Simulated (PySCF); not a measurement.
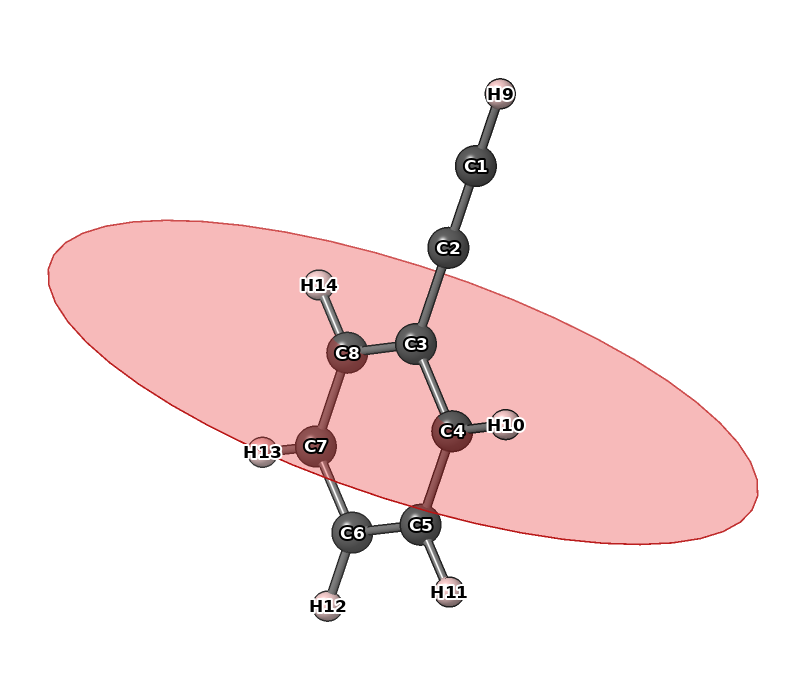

A disc through the centre of mass is drawn in. Atoms fade into the background with distance from the viewer. The computed structure is the end point of a PBE0-D3(BJ)/def2-SVP optimisation. No frequency run is at hand to confirm it as a minimum.

Is the plane of the disc a mirror plane of the structure?

Answer. No. The point group is C2v, with 1 C2 axis and 2 mirror planes, and this plane isn't one of its mirror planes.

Timing: the PBE0-D3(BJ)/def2-SVP geometry optimisation behind this (14 atoms in its input) took 45 s (wall time) on one thread (processor not recorded).
